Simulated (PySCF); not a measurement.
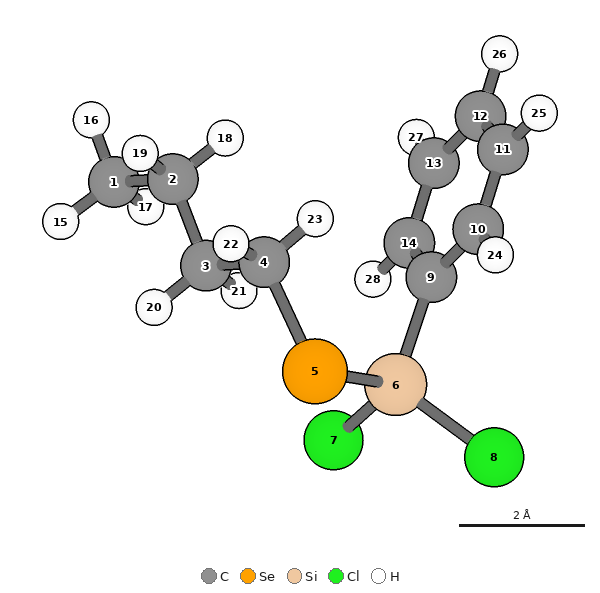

The structure (ball-and-stick view, seen at a tilt; atoms are numbered from 1 in the order of the input).

## C₁₀H₁₄Cl₂SeSi: NMR shielding calculation

The run: NMR shielding calculation of C₁₀H₁₄Cl₂SeSi (PhSiCl2(SeBu)). Method and program: GIAO PBE0/6-31G* NMR shielding, non-relativistic, gas phase (PySCF 2.14.0).

The geometry comes from this level: GFN2-xTB. Figures and captions count atoms from 1; the log counts them from 0 in places.

### The program's output
```
coarse grid: 112784 points
cycle   1  E = -3999.4593428886  dE =  1.109e+00  |g| = 5.715e-01  |ddm| = 5.209e+00
cycle   2  E = -3999.4363490505  dE =  2.299e-02  |g| = 6.458e-01  |ddm| = 1.496e+00
cycle   3  E = -3999.5508030649  dE = -1.145e-01  |g| = 1.011e-01  |ddm| = 8.851e-01
cycle   4  E = -3999.5532524462  dE = -2.449e-03  |g| = 4.943e-02  |ddm| = 1.990e-01
cycle   5  E = -3999.5538881029  dE = -6.357e-04  |g| = 1.449e-02  |ddm| = 6.738e-02
cycle   6  E = -3999.5539438018  dE = -5.570e-05  |g| = 4.842e-03  |ddm| = 2.151e-02
cycle   7  E = -3999.5539494487  dE = -5.647e-06  |g| = 8.007e-04  |ddm| = 5.300e-03
final grid: 235784 points
cycle   8  E = -3999.5540553332  dE = -1.415e-07  |g| = 1.016e-03  |ddm| = 4.058e-03
cycle   9  E = -3999.5540550418  dE =  2.914e-07  |g| = 1.448e-03  |ddm| = 2.504e-03
cycle  10  E = -3999.5540556034  dE = -5.616e-07  |g| = 1.535e-04  |ddm| = 1.534e-03
cycle  11  E = -3999.5540556097  dE = -6.238e-09  |g| = 3.156e-05  |ddm| = 2.060e-04
cycle  12  E = -3999.5540556099  dE = -2.583e-10  |g| = 9.816e-06  |ddm| = 4.993e-05
```

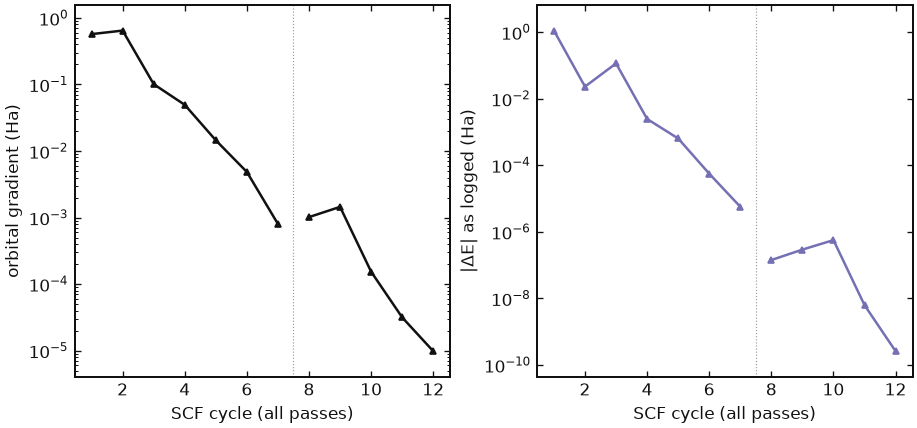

Convergence of the self-consistent field: orbital gradient and size of the energy change against the SCF cycle. The dotted line marks the change from a coarse to the final integration grid. The first 7 cycles use a coarse grid, the final grid takes over at cycle 8, and the field converges after 12 cycles in all.

```
converged SCF energy = -3999.5540556099

GIAO shielding tensors (ppm)
atom      isotropic    diamagn.    paramagn.     s11        s22        s33       span
  0 C      180.631     247.870     -67.239    170.674    174.774    196.445     25.771
  1 C      170.560     248.229     -77.669    159.617    166.817    185.245     25.628
  2 C      157.043     249.552     -92.509    135.450    147.877    187.802     52.351
  3 C      161.574     253.384     -91.809    143.850    156.854    184.019     40.168
  4 Se    1836.907    2999.392   -1162.485   1587.288   1822.137   2101.295    514.007
  5 Si     342.597     878.102    -535.505    296.786    354.931    376.076     79.290
  6 Cl     855.308    1149.271    -293.963    734.119    875.674    956.130    222.012
  7 Cl     862.736    1144.780    -282.045    750.648    869.037    968.522    217.874
  8 C       69.050     260.766    -191.716     -8.402     32.040    183.513    191.915
  9 C       68.746     260.246    -191.500    -31.643     48.314    189.566    221.209
 10 C       74.100     257.598    -183.498    -23.561     58.039    187.823    211.384
 11 C       70.727     257.623    -186.896    -26.289     50.430    188.039    214.329
 12 C       74.584     259.089    -184.505    -22.507     58.412    187.848    210.355
 13 C       68.970     261.909    -192.939    -33.460     51.018    189.352    222.812
 14 H       31.584      30.788       0.796     27.221     29.642     37.890     10.670
 15 H       31.458      30.314       1.144     26.863     28.374     39.135     12.272
 16 H       31.649      31.752      -0.103     27.008     32.164     35.774      8.766
 17 H       31.875      35.162      -3.287     26.708     33.089     35.827      9.119
 18 H       31.432      33.560      -2.128     26.120     31.152     37.023     10.903
 19 H       30.586      34.431      -3.845     25.749     31.418     34.592      8.843
 20 H       30.996      36.818      -5.822     25.032     31.013     36.944     11.912
 21 H       30.300      33.124      -2.824     23.904     29.119     37.875     13.971
 22 H       30.648      37.006      -6.357     25.523     31.486     34.935      9.412
 23 H       24.534      31.054      -6.520     20.335     22.100     31.168     10.834
 24 H       24.795      27.995      -3.200     20.972     25.327     28.086      7.113
 25 H       24.790      27.824      -3.034     21.296     25.872     27.202      5.907
 26 H       24.851      30.633      -5.782     21.273     25.118     28.161      6.888
 27 H       24.616      34.580      -9.964     20.377     22.363     31.108     10.731
```

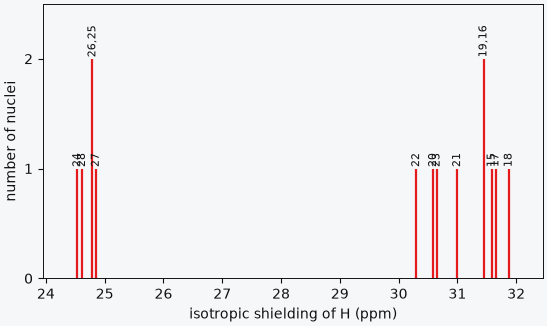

Isotropic shieldings of the hydrogen nuclei in this fixed geometry, labelled by atom number; shielding grows to the right, so chemical shift grows to the left. The least shielded is H24 (24.5 ppm), the most shielded H18 (31.9 ppm).

This output came from the following input.

### The input
```
{"job": {"xc": "PBE0", "basis": "6-31G*", "kind": "nmr", "pop": false}, "charge": 0, "multiplicity": 1}
C      3.159009     1.541588    -0.254642
C      2.128499     0.802894    -1.099467
C      1.846580    -0.591504    -0.543015
C      0.824806    -1.319154    -1.395016
Se     0.329099    -3.094103    -0.665452
Si    -0.743803    -2.363571     1.229839
Cl     0.529211    -2.128981     2.798312
Cl    -2.106334    -3.775802     1.733961
C     -1.591974    -0.713666     0.846544
C     -2.548491    -0.661165    -0.165177
C     -3.154470     0.533850    -0.505601
C     -2.807350     1.699129     0.158006
C     -1.855646     1.661552     1.163053
C     -1.251477     0.464434     1.503288
H      4.100399     0.997202    -0.240074
H      3.341839     2.534435    -0.658302
H      2.807672     1.645474     0.769428
H      1.196587     1.373634    -1.120642
H      2.490828     0.717810    -2.126362
H      2.772451    -1.169286    -0.509717
H      1.476078    -0.496128     0.480113
H      1.215805    -1.521049    -2.393389
H     -0.098620    -0.745079    -1.485124
H     -2.817251    -1.567935    -0.688381
H     -3.895043     0.557027    -1.291317
H     -3.277233     2.634183    -0.108754
H     -1.581977     2.567922     1.682772
H     -0.510091     0.443646     2.288034
```

The first line tells a small driver script what to run in PySCF; the rest is the geometry in Å.

Run as:
```bash
OMP_NUM_THREADS=1 python <driver script> task.json out
```

### Key numbers

- outcome: converged
- total energy: −3999.554056 hartree
- HOMO: −6.63 eV
- LUMO: −0.97 eV
- dipole moment: 4.32 D
- isotropic shielding, C: 68.7 to 180.6 ppm
- isotropic shielding, Se: 1836.9 ppm
- isotropic shielding, Si: 342.6 ppm
- isotropic shielding, Cl: 855.3 to 862.7 ppm
- isotropic shielding, H: 24.5 to 31.9 ppm
- hardware: 1 CPU thread, shared host
- wall time: 1.9 min
- peak memory: 1.4 GiB

Spin–orbit coupling is left out, which matters for the heavy atoms.

Hardware: one thread of Arm Neoverse V1. The machine was shared with other jobs.
